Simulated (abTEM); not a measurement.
# How SiC diffracts electrons along [001]

SiC (space group F4̄3m, No. 216), with a = 4.389 Å. A parallel beam of 100 keV electrons enters along [001]; the intensities behind ever thicker crystals come from a multislice simulation (abTEM), averaged over 3 snapshots of vibrating atoms. Each diffracted beam stands for itself alone; its equivalents by symmetry are as strong.

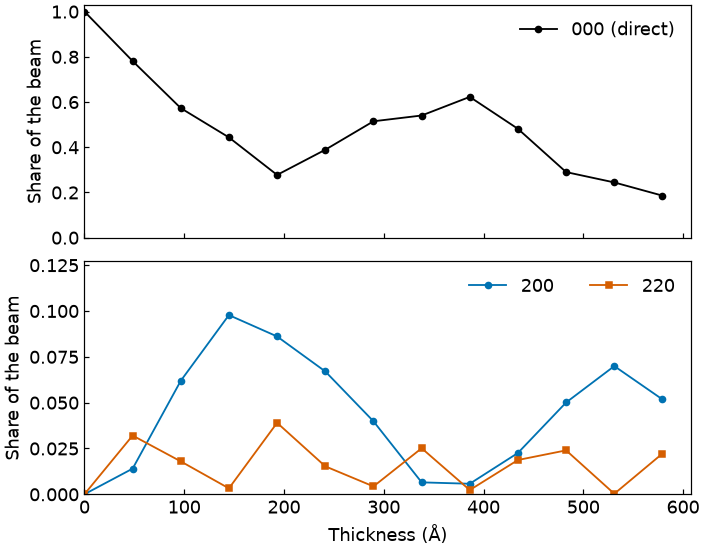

The direct beam falls to 28 % near 193 Å and is back at 62 % near 386 Å. This swing comes from repeated scattering: what leaves the direct beam returns to it further down. The strongest diffracted beam, 200, reaches 9.8 % at 145 Å. The potential includes the change by bonding. With free atoms instead, the largest difference among the thicknesses shown is on 000 at 145 Å: 50.9 instead of 44.3 %. The points lie 48 Å apart, so quicker swings would not show.

Cost of the run (abTEM, diffraction pattern, SiC): 24 s of wall time on 1 thread of Intel Xeon Platinum 8488C (Sapphire Rapids), shared host.
